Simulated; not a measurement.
# Effective band structure of Rb2MgMnF6 (Mn on 50 % of the Mg sites, one arrangement)

Aim: the bands of Rb2MgMnF6 (Mn on 50 % of the Mg sites, one arrangement) unfolded onto the small cell's zone, to see what the second element does to them.

Calculated with an electronic-structure code; DFT, PBE+U, plane-wave PAW, default files, scalar-relativistic, in the first sound run; inputs show where later runs differ.

The structure was built from a prototype and need not be the compound's stable phase.

In doubt: warnings of the run leave room for a lower electronic state, so energies may not be the lowest and differences between runs may mislead.

## (1) Starting point

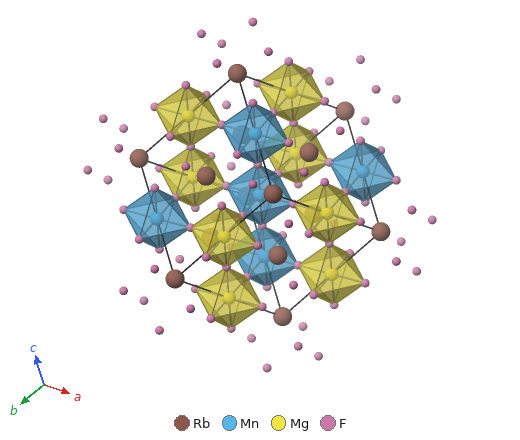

Start, viewed from a free direction; rubidium brown, manganese blue, magnesium yellow, fluorine pink. Some periodic images of atoms are drawn too.

## (2) Relaxation

Atoms near a foreign or missing neighbour move off the ideal sites, so they are relaxed first.

Input file input.yaml:

```yaml
crystal:
  lattice:
    - [4.1227608025, -4.1227608025, -4.1227608025]
    - [-4.1227608025, 4.1227608025, -4.1227608025]
    - [4.1227608025, 4.1227608025, 4.1227608025]
  atoms:
    - { symbol: Rb, position: [0.5, 0.5, 0.0] }
    - { symbol: Rb, position: [0.0, 0.0, 0.0] }
    - { symbol: Rb, position: [0.0, 0.5, 0.5] }
    - { symbol: Rb, position: [0.5, 0.0, 0.5] }
    - { symbol: Mn, position: [0.5, 0.5, 0.5], spin: 4.0 }
    - { symbol: Mn, position: [0.0, 0.0, 0.5], spin: 4.0 }
    - { symbol: Mg, position: [0.0, 0.5, 0.0] }
    - { symbol: Mg, position: [0.5, 0.0, 0.0] }
    - { symbol: F, position: [0.75, 0.75, 0.5] }
    - { symbol: F, position: [0.25, 0.25, 0.5] }
    - { symbol: F, position: [0.25, 0.75, 0.0] }
    - { symbol: F, position: [0.75, 0.25, 0.0] }
    - { symbol: F, position: [0.5, 0.25, 0.25] }
    - { symbol: F, position: [0.0, 0.75, 0.25] }
    - { symbol: F, position: [0.0, 0.25, 0.75] }
    - { symbol: F, position: [0.5, 0.75, 0.75] }
    - { symbol: F, position: [0.25, 0.5, 0.25] }
    - { symbol: F, position: [0.75, 0.0, 0.25] }
    - { symbol: F, position: [0.75, 0.5, 0.75] }
    - { symbol: F, position: [0.25, 0.0, 0.75] }
magnetization:
  spin_polarized: true
kpoints:
  mp_grid: { grid: [4, 4, 4] }
scf:
  occupations: { method: fermi_dirac, width: 0.02 }
  n_extra_bands: 16
hamiltonian:
  xc: pbe
  pseudopotentials: { kind: paw }
  hubbard:
    projectors: ortho-atomic
    sites: [{ species: Mn, l: d, u_eff: 3.9 }]
output:
  forces: true
relax:
  f_tol: 0.04
  max_steps: 40
```

Command:

```
dft run input.yaml --threads 4 --pin off --max-ram 14336MiB --backend cpu --events-out ev --progress --plain --runs-dir out
```

Numbers of over 12 decimals in the logs are rounded to 6 here.

What it wrote:

```text
Warning: the band count 101 (scf.n_extra_bands) hosts the net moment |M| = 8.0000 μB (N_el = 170) but caps the reachable moment at 2·n_bands − N_el = 32.0000 μB, below the 109 bands that the automatic rule leaves for it — a moment growing past the seed, or the majority channel's smearing tail, pins there with fewer empty majority states than that count leaves; raise or omit scf.n_extra_bands unless the cap is intended
scf.n_extra_bands = 16 over 85 filled bands (N_el = 170.0): the run solves 101 bands
Engine: dft, aarch64-unknown-linux-gnu
Pseudopotentials: kind: paw
Pseudopotential: Rb, paw, valence charge 9, recommended cutoff 420 eV (normal), Rb.paw
Pseudopotential: Mn, paw, valence charge 15, recommended cutoff 420 eV (normal), Mn.paw
Pseudopotential: Mg, paw, valence charge 10, recommended cutoff 420 eV (normal), Mg.paw
Pseudopotential: F, paw, valence charge 7, recommended cutoff 420 eV (normal), F.paw
Functional definition: PBE
  parameter kappa = 0.804
  parameter beta = 0.066725
  exchange = pbe_x(kappa = kappa, mu = beta*pi^2/3)
  correlation = pbe_c(beta = beta)
Crystal: 20 atoms, lattice volume = 280.301 Å³
Basis set: ecut = 420 eV, 5425 PW (Γ), exchange–correlation on 96×96×96 points (8 copies of the dense FFT grid, shifted against one another)
Bands: 101, of which v1, the nominal top of the filled ones, is band 85 counted from 1 (84 counted from 0)
Symmetry: 32 space group operations
Space group: P4/mmm (ITA 123), of the structure as read, at distance tolerance 6.5e-5 Å
Magnetic group: BNS 123.339 (UNI 999), of the structure as read, at distance tolerance 6.5e-5 Å
k-points: 13 of 64
Non-local potential: Rb, projectors of the file, l = 0: 3, l = 1: 2, l = 2: 2
Non-local potential: Mn, projectors of the file, l = 0: 3, l = 1: 2, l = 2: 3, l = 3: 1
Non-local potential: Mg, projectors of the file, l = 0: 3, l = 1: 2, l = 2: 1
Non-local potential: F, projectors of the file, l = 0: 2, l = 1: 2, l = 2: 1
PAW form: soft (Blöchl's): semilocal exchange-correlation on the pseudo side does not see the compensation charge
PAW one-centre angular grid: Rb, 110 points (default); XC on 64 Gauss nodes
PAW one-centre angular grid: Mn, 590 points (default); XC on 64 Gauss nodes
PAW one-centre angular grid: Mg, 110 points (default); XC on 64 Gauss nodes
PAW one-centre angular grid: F, 110 points (default); XC on 64 Gauss nodes
Initial density: superposition of atomic densities (chi_scale 0.1, normalization cell, long waves kept (reshape's long-wave potential 0.03 eV rms))
Starting moments: Σ|m| = 8 μB on 2 of 20 sites
Initial wavefunctions: pseudopotential atomic-orbital guess
Functional: x = pbe(κ = 0.804, μ = 0.219515), c = pbe(β = 0.066725)
SCF iter   1: F=—  HF=-34481.196440 eV  |F-HF|=—  |Δ(HF+E_count)|=         —  Δρ=3.08e-1 (↑1.53e-1 ↓3.08e-1)  dr2=6.40e2  dr2_m=2.20e1  M=2.669 μB ∫|m|=2.973 μB  β_m=0.30  ethr=3.10e-3  ⟨swp⟩=6.4  Hψ=10086  notcnv=0  defer=17
preconditioner: auto → Kerker (q_TF=auto, 2.510 Å⁻¹)  [metal: Δε(μ)=0.002 eV  Ē_g=12.708 eV  σ=0.020 eV  W_gap=0.03  n_scr=78 (ndim 8)  ℏωp=25.3 eV  f_vac=0.000  D(μ)=19.58/eV (n_scr^D=200)]
spin=Collinear: Kerker preconditioning applied to the charge; magnetization (m = ρ↑ − ρ↓) channel mixes plain (no charge-response kernel on spin).
SCF iter   2: F=—  HF=-34439.754089 eV  |F-HF|=—  |Δ(HF+E_count)|=    4.14e1  Δρ=8.97e-2 (↑4.71e-2 ↓8.97e-2)  dr2=1.56e1  dr2_m=7.17e0  M=10.000 μB ∫|m|=10.002 μB  β_m=1.00  ethr=3.10e-3  ⟨swp⟩=6.0  Hψ=8392  notcnv=0  defer=148
preconditioner: auto → Resta (q_TF=auto, 2.510 Å⁻¹)  ε∞=4.7  [insulator: Δε(μ)=0.655 eV  Ē_g=11.841 eV  σ=0.020 eV  W_gap=1.00  n_scr=78 (ndim 8)  ℏωp=22.8 eV  f_vac=0.000  D(μ)=0.00/eV (n_scr^D=0)  ε∞_Penn≈4.7]
spin=Collinear: Resta preconditioning applied to the charge; magnetization (m = ρ↑ − ρ↓) channel mixes plain (no charge-response kernel on spin).
SCF iter   3: F=—  HF=-34436.717936 eV  |F-HF|=—  |Δ(HF+E_count)|=    3.04e0  Δρ=3.09e-2 (↑2.46e-2 ↓3.09e-2)  dr2=6.05e0  dr2_m=1.06e-1  M=10.000 μB ∫|m|=10.019 μB  β_m=1.00  ethr=3.10e-3  ⟨swp⟩=3.5  Hψ=5788  notcnv=0  defer=169
SCF iter   4: F=—  HF=-34436.755217 eV  |F-HF|=—  |Δ(HF+E_count)|=   3.73e-2  Δρ=1.61e-2 (↑1.61e-2 ↓8.07e-3)  dr2=9.28e-1  dr2_m=1.80e-1  M=10.000 μB ∫|m|=10.024 μB  β_m=0.30  ethr=3.10e-3  ⟨swp⟩=3.6  Hψ=5742  notcnv=0  defer=183
Mixer restart at iter 4: flushing history
spin-set hold released at iteration 4 (site moments contracting): the magnetisation degrees of freedom join the quasi-Newton model from the next iteration; the mixer history was flushed
SCF iter   5: F=—  HF=-34437.246074 eV  |F-HF|=—  |Δ(HF+E_count)|=   4.91e-1  Δρ=8.36e-3 (↑8.36e-3 ↓6.32e-3)  dr2=4.07e-1  dr2_m=6.70e-2  M=10.000 μB ∫|m|=10.025 μB  β_m=0.57  ethr=5.46e-4  ⟨swp⟩=2.7  Hψ=4704  notcnv=0  defer=181
SCF iter   6: F=—  HF=-34437.924726 eV  |F-HF|=—  |Δ(HF+E_count)|=   6.79e-1  Δρ=3.86e-3 (↑3.86e-3 ↓2.48e-3)  dr2=6.78e-2  dr2_m=1.26e-2  M=10.000 μB ∫|m|=10.023 μB  β_m=0.60  ethr=2.40e-4  ⟨swp⟩=4.0  Hψ=5331  notcnv=0  defer=181
SCF iter   7: F=—  HF=-34437.934764 eV  |F-HF|=—  |Δ(HF+E_count)|=   1.00e-2  Δρ=1.01e-3 (↑1.01e-3 ↓1.01e-3)  dr2=1.04e-2  dr2_m=5.22e-4  M=10.000 μB ∫|m|=10.022 μB  β_m=0.80  ethr=3.99e-5  ⟨swp⟩=4.2  Hψ=5580  notcnv=0  defer=174
SCF iter   8: F=—  HF=-34437.937765 eV  |F-HF|=—  |Δ(HF+E_count)|=   3.00e-3  Δρ=6.18e-4 (↑6.18e-4 ↓6.15e-4)  dr2=2.95e-3  dr2_m=2.09e-5  M=10.000 μB ∫|m|=10.021 μB  β_m=0.74  ethr=6.12e-6  ⟨swp⟩=2.9  Hψ=4584  notcnv=0  defer=174
SCF iter   9: F=—  HF=-34437.937377 eV  |F-HF|=—  |Δ(HF+E_count)|=   3.88e-4  Δρ=1.43e-4 (↑1.43e-4 ↓1.20e-4)  dr2=1.62e-4  dr2_m=1.55e-5  M=10.000 μB ∫|m|=10.021 μB  β_m=0.87  ethr=1.73e-6  ⟨swp⟩=2.5  Hψ=4661  notcnv=0  defer=174
SCF iter  10: F=-34437.937361 eV  HF=-34437.937382 eV  |F-HF|=2.16e-5  |Δ(HF+E_count)|=   5.25e-6  Δρ=6.37e-5 (↑6.34e-5 ↓6.37e-5)  dr2=2.74e-5  dr2_m=7.38e-8  M=10.000 μB ∫|m|=10.021 μB  ethr=2.35e-8  ⟨swp⟩=3.0  Hψ=9614  notcnv=0
SCF 1 converged in 10 iterations: F = -34437.937361 eV  dr2 = 2.74e-5
  greatest PAW one-centre occupation: 1.005 electrons in one spin orbital (limit 2), on the Mn atom at site 5 (counted from 0), in its partial waves of l = 1
relax step   1: F+E_penalty+E_count = -34437.93736067 eV  Δ(F+E_penalty+E_count) = +0.000e0 eV  max|allowed force component| = 1.169e0 eV/Å  Δτ_max = 0.0000 Å  (10 SCF iters, dr2 threshold 4.00e-5 eV, accepted)
Initial density: handed on by an earlier stage of this run
Starting moments: Σ|m| = 8 μB on 2 of 20 sites; this step starts from the density that it was given
Initial wavefunctions: those handed on with the density
[...]
SCF iter   4: F=—  HF=-34436.563159 eV  |F-HF|=—  |Δ(HF+E_count)|=   5.57e-2  Δρ=1.52e-2 (↑1.52e-2 ↓1.00e-2)  dr2=1.01e0  dr2_m=1.92e-1  M=10.000 μB ∫|m|=10.025 μB  β_m=0.30  ethr=3.10e-3  ⟨swp⟩=3.5  Hψ=5697  notcnv=0  defer=195
Mixer restart at iter 4: flushing history
spin-set hold released at iteration 4 (site moments contracting): the magnetisation degrees of freedom join the quasi-Newton model from the next iteration; the mixer history was flushed
SCF iter   5: F=—  HF=-34437.376903 eV  |F-HF|=—  |Δ(HF+E_count)|=   8.14e-1  Δρ=8.70e-3 (↑8.70e-3 ↓7.69e-3)  dr2=5.39e-1  dr2_m=8.07e-2  M=10.000 μB ∫|m|=10.026 μB  β_m=0.61  ethr=5.97e-4  ⟨swp⟩=2.7  Hψ=4570  notcnv=0  defer=186
SCF iter   6: F=—  HF=-34438.290166 eV  |F-HF|=—  |Δ(HF+E_count)|=   9.13e-1  Δρ=4.36e-3 (↑4.36e-3 ↓2.54e-3)  dr2=7.76e-2  dr2_m=1.30e-2  M=10.000 μB ∫|m|=10.023 μB  β_m=0.61  ethr=3.17e-4  ⟨swp⟩=3.9  Hψ=5152  notcnv=0  defer=186
SCF iter   7: F=—  HF=-34438.281243 eV  |F-HF|=—  |Δ(HF+E_count)|=   8.92e-3  Δρ=1.10e-3 (↑1.10e-3 ↓1.06e-3)  dr2=1.37e-2  dr2_m=4.14e-4  M=10.000 μB ∫|m|=10.022 μB  β_m=0.80  ethr=4.57e-5  ⟨swp⟩=3.5  Hψ=5750  notcnv=0  defer=184
SCF iter   8: F=—  HF=-34438.284435 eV  |F-HF|=—  |Δ(HF+E_count)|=   3.19e-3  Δρ=6.31e-4 (↑6.25e-4 ↓6.31e-4)  dr2=2.98e-3  dr2_m=6.00e-5  M=10.000 μB ∫|m|=10.021 μB  β_m=0.73  ethr=8.06e-6  ⟨swp⟩=3.2  Hψ=4508  notcnv=0  defer=184
SCF iter   9: F=—  HF=-34438.283857 eV  |F-HF|=—  |Δ(HF+E_count)|=   5.78e-4  Δρ=1.81e-4 (↑1.81e-4 ↓1.52e-4)  dr2=2.58e-4  dr2_m=1.77e-5  M=10.000 μB ∫|m|=10.021 μB  β_m=0.87  ethr=1.75e-6  ⟨swp⟩=2.5  Hψ=4385  notcnv=0  defer=184
SCF iter  10: F=—  HF=-34438.283847 eV  |F-HF|=—  |Δ(HF+E_count)|=   9.47e-6  Δρ=5.31e-5 (↑5.31e-5 ↓5.30e-5)  dr2=2.35e-5  dr2_m=5.09e-8  M=10.000 μB ∫|m|=10.021 μB  β_m=0.83  ethr=1.52e-7  ⟨swp⟩=2.2  Hψ=4346  notcnv=0  defer=184
SCF iter  11: F=—  HF=-34438.283844 eV  |F-HF|=—  |Δ(HF+E_count)|=   2.85e-6  Δρ=3.15e-5 (↑3.15e-5 ↓2.67e-5)  dr2=6.19e-6  dr2_m=1.62e-7  M=10.000 μB ∫|m|=10.021 μB  β_m=0.77  ethr=1.38e-8  ⟨swp⟩=2.0  Hψ=4674  notcnv=0  defer=184
SCF iter  12: F=—  HF=-34438.283844 eV  |F-HF|=—  |Δ(HF+E_count)|=   2.56e-7  Δρ=7.98e-6 (↑7.98e-6 ↓7.59e-6)  dr2=7.35e-7  dr2_m=2.57e-9  M=10.000 μB ∫|m|=10.021 μB  β_m=0.88  ethr=3.64e-9  ⟨swp⟩=2.0  Hψ=3871  notcnv=0  defer=184
SCF iter  13: F=-34438.283845 eV  HF=-34438.283845 eV  |F-HF|=9.51e-9  |Δ(HF+E_count)|=   2.92e-7  Δρ=2.69e-6 (↑2.69e-6 ↓2.59e-6)  dr2=6.06e-8  dr2_m=3.64e-10  M=10.000 μB ∫|m|=10.021 μB  ethr=5.88e-11  ⟨swp⟩=2.0  Hψ=7158  notcnv=0
SCF 1 converged in 13 iterations: F = -34438.283845 eV  dr2 = 6.06e-8
a single-point calculation of the run's input, under the relaxation's own `scf.mixing.negative_modes` where the relaxation goes by `scf.lower_state_search: light` itself or types `scf.max_iter`, was made at the relaxed geometry, from the atoms, in 13 SCF iterations in all. It converged +0.0 meV from the relaxation's final energy, with moments (0.00, 0.00, 0.00, 0.00, 4.18, 4.18, 0.00, 0.00, 0.05, 0.05, 0.00, 0.00, 0. [...]
SCF converged after 4 iterations
Magnetization: 10.0000 μB (90.0000 up, 80.0000 down)
Absolute magnetization: 10.0212 μB (∫|ρ↑−ρ↓|, with the PAW one-centre terms)
Spin contamination: 0.0078 ħ² per cell (⟨S²⟩ above its minimum at these occupations)
Per-site moments (μB) at R_I (Å): [(0.000646979, 1.202533), (0.000646979, 1.202533), (0.000646979, 1.202533), (0.000646979, 1.202533), (4.180384, 0.850319), (4.180384, 0.850319), (0.00240725, 0.819864), (0.00240725, 0.819864), (0.054354, 0.850319), (0.054354, 0.850319), (0.00103457, 0.850319), (0.00103457, 0.850319), (0.025347, 0.819864), (0.025347, 0.819864), (0.025347, 0.819864), (0.025347, 0.819864), (0.025347, 0.819864), (0.025347, 0.819864), (0.025347, 0.819864), (0.025347, 0.819864)]
Free energy (F): -34438.283845 eV
Harris-Foulkes:  -34438.283845 eV  (|F-HF|=1.16e-8)
Internal energy: -34438.283845 eV  (E = F + TS)
E sigma→0 (E₀):  -34438.283845 eV
Fermi energy:    8.152270 eV
--- Per-component energies (eV) ---
  E_band       = -1847.875108
  E_kinetic    = 4020.234929
  E_local      = -17276.066692  (includes V_loc(G=0)·N_el)
  E_nonlocal   = 2279.524412
  E_hartree    = 6458.895277
  E_xc         = -1770.797556
  E_vxc        = -2147.704399  (∫ρ·V_xc dr)
  E_hubbard    = 0.917120  (on-site DFT+U / exact-exchange correction)
  E_vhub       = -18.554364  (the Hubbard potential's part of the band-sum identity)
  E_paw        = -16083.439520  (= ΣΔE_a)
  E_vpaw       = -1623.114372  (= ΣTr[D̂ρ^β])
  E_aug_tail   = 0.024888  (compensation charges beyond the density's cutoff)
  E_ewald      = -12067.576703
  E_smearing   = -0.000000  (= −TS)
  E_closure    = -0.000000  (closes the sum)
  Σ components = -34438.283845   (vs F -34438.283845, Δ=0.00e0)
--- Forces (eV/Å), atoms counted from 1 ---
  atom   1  Rb    -0.00000000    -0.00000000    -0.00000000
  atom   2  Rb    -0.00000000    -0.00000000     0.00000000
  atom   3  Rb    -0.00000000     0.00000000    -0.00000000
  atom   4  Rb    -0.00000000     0.00000000     0.00000000
  atom   5  Mn     0.00000000     0.00000000     0.00000000
  atom   6  Mn     0.00000000     0.00000000    -0.00000000
  atom   7  Mg     0.00000000     0.00000000    -0.00000000
  atom   8  Mg     0.00000000     0.00000000    -0.00000000
  atom   9  F      0.00000000     0.00000000     0.00000000
  atom  10  F      0.00000000     0.00000000     0.00000000
  atom  11  F      0.00000000     0.00000000     0.00000000
  atom  12  F      0.00000000     0.00000000     0.00000000
  atom  13  F     -0.00000000    -0.00816612    -0.00000000
  atom  14  F      0.00000000    -0.00816612     0.00000000
  atom  15  F     -0.00000000     0.00816612     0.00000000
  atom  16  F     -0.00000000     0.00816612     0.00000000
  atom  17  F     -0.00816612     0.00000000     0.00000000
  atom  18  F     -0.00816612     0.00000000     0.00000000
  atom  19  F      0.00816612    -0.00000000     0.00000000
  atom  20  F      0.00816612    -0.00000000     0.00000000
  max |Σ_I F_I| component: 3.50e-18 eV/Å
--- Band table (eV; the first three rows and the last of 26) ---
  k-point 0 ↑: bands = [... 81 lower, 3.6356, 3.6677, 4.0663, 4.1319, 4.2448, 4.2448, 5.0047, 5.3529, ... 12 higher]
  k-point 1 ↑: bands = [... 81 lower, 3.7199, 3.8030, 4.0663, 4.1488, 4.2306, 4.2563, 5.0967, 5.2972, ... 12 higher]
  k-point 2 ↑: bands = [... 81 lower, 3.7766, 3.8751, 3.9708, 4.2098, 4.2118, 4.2708, 5.1939, 5.2450, ... 12 higher]
  k-point 12 ↓: bands = [... 81 lower, 11.2584, 11.4059, 11.4753, 11.6793, 11.6793, 11.7838, 11.8584, 12.2341, ... 12 higher]
--- Relaxed structure (4 steps of the walk, 4 accepted, 0 SCFs on fresh bases) ---
  F+E_penalty+E_count = -34438.28384452 eV   max|allowed force component| = 8.166e-3 eV/Å
  atoms:
    - { symbol: Rb, position: [0.5, 0.5, 0] }
    - { symbol: Rb, position: [-1.262302296260959e-19, 0, 0] }
    - { symbol: Rb, position: [-1.262302296260959e-19, 0.5, 0.5] }
    - { symbol: Rb, position: [0.5, 0, 0.5] }
    - { symbol: Mn, position: [0.5, 0.5, 0.5] }
    - { symbol: Mn, position: [0.0, 0.0, 0.5] }
    - { symbol: Mg, position: [0.0, 0.5, 0.0] }
    - { symbol: Mg, position: [0.5, 0.0, 0.0] }
    - { symbol: F, position: [0.75, 0.75, 0.5] }
    - { symbol: F, position: [0.25, 0.25, 0.5] }
    - { symbol: F, position: [0.25, 0.75, 0.0] }
    - { symbol: F, position: [0.75, 0.25, 0.0] }
    - { symbol: F, position: [0.5, 0.241046, 0.241046] }
    - { symbol: F, position: [0.0, 0.741046, 0.241046] }
    - { symbol: F, position: [0.0, 0.258954, 0.758954] }
    - { symbol: F, position: [0.5, 0.758954, 0.758954] }
    - { symbol: F, position: [0.241046, 0.5, 0.241046] }
    - { symbol: F, position: [0.741046, 0.0, 0.241046] }
    - { symbol: F, position: [0.758954, 0.5, 0.758954] }
    - { symbol: F, position: [0.258954, 0.0, 0.758954] }
```

Wall time 98 s (4 threads of Arm Neoverse V1, shared host); peak memory 1.4 GiB.

Relaxation path:

| step | energy less that of the first step (eV) | largest force component (eV/Å) |
| --- | --- | --- |
| 1 | 0.0000 | 1.1693 |
| 2 | -0.2545 | 0.5990 |
| 3 | -0.3465 | 0.0084 |
| 4 | -0.3465 | 0.0082 |
| 4 | -0.3465 | 0.0082 |

Forces are held to the 32 operations that the run works with; a distortion that breaks them can't arise in this run.

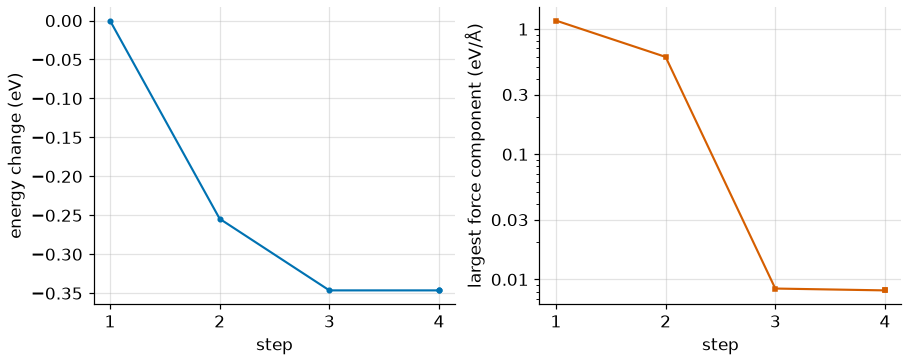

Energy and largest force along the relaxation.

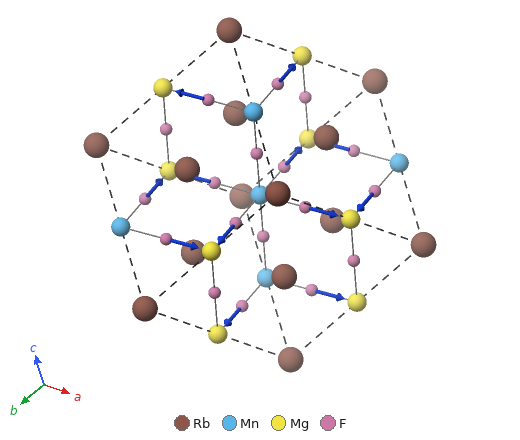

Displacements in the relaxation, exaggerated; the longest in the cell stands for 0.07 Å. Some periodic images of atoms are drawn too.

The atoms that moved most (Å):

```
atom      dx      dy     dz  length
 F13   0.000  -0.074  0.000   0.074
 F17  -0.074   0.000  0.000   0.074
 F18  -0.074   0.000  0.000   0.074
 F14   0.000  -0.074  0.000   0.074
 F20   0.074   0.000  0.000   0.074
 F19   0.074   0.000  0.000   0.074
 F15   0.000   0.074  0.000   0.074
 F16   0.000   0.074  0.000   0.074
```

Final coordinates:

```xyz
20
Lattice="4.1228 -4.1228 -4.1228 -4.1228 4.1228 -4.1228 4.1228 4.1228 4.1228" Properties=species:S:1:pos:R:3 pbc="T T T"
Rb    0.0000    0.0000   -4.1228
Rb    0.0000    0.0000    0.0000
Rb    0.0000    4.1228    0.0000
Rb    4.1228    0.0000    0.0000
Mn    2.0614    2.0614   -2.0614
Mn    2.0614    2.0614    2.0614
Mg   -2.0614    2.0614   -2.0614
Mg    2.0614   -2.0614   -2.0614
F     2.0614    2.0614   -4.1228
F     2.0614    2.0614    0.0000
F    -2.0614    2.0614   -4.1228
F     2.0614   -2.0614   -4.1228
F     2.0614   -0.0738   -2.0614
F    -2.0614    4.0489   -2.0614
F     2.0614    4.1966    2.0614
F     2.0614    4.1966   -2.0614
F    -0.0738    2.0614   -2.0614
F     4.0489   -2.0614   -2.0614
F     4.1966    2.0614   -2.0614
F     4.1966    2.0614    2.0614
```

Numbers from this step:

| Property | Result |
| --- | --- |
| free energy | -34438.2838 eV |
| Fermi energy | 8.152 eV |
| magnetization | 10 μB |
| absolute magnetization | 10.02 μB |
| symmetry operations | 32 |
| gap on the k-mesh | 3.936 eV |

The relaxation ends 17 meV an atom lower, with a largest force component of 0.0082 eV/Å.

[end of part 1 of 3]

[Logs are printed without paths, hosts, clocks, repeated set-up lines and the standing remarks that a program may print on its own settings, such as how far it seeks lower states.]

[Hosts, paths, dates, database ids (printed as entryN), source tags and the programs' standing remarks are cut or masked in the printed files.]

[Maps of the electrostatic potential energy from the program leave out the sawtooth potential of an applied field or a dipole correction, so their vacuum need not be flat; work functions include it.]
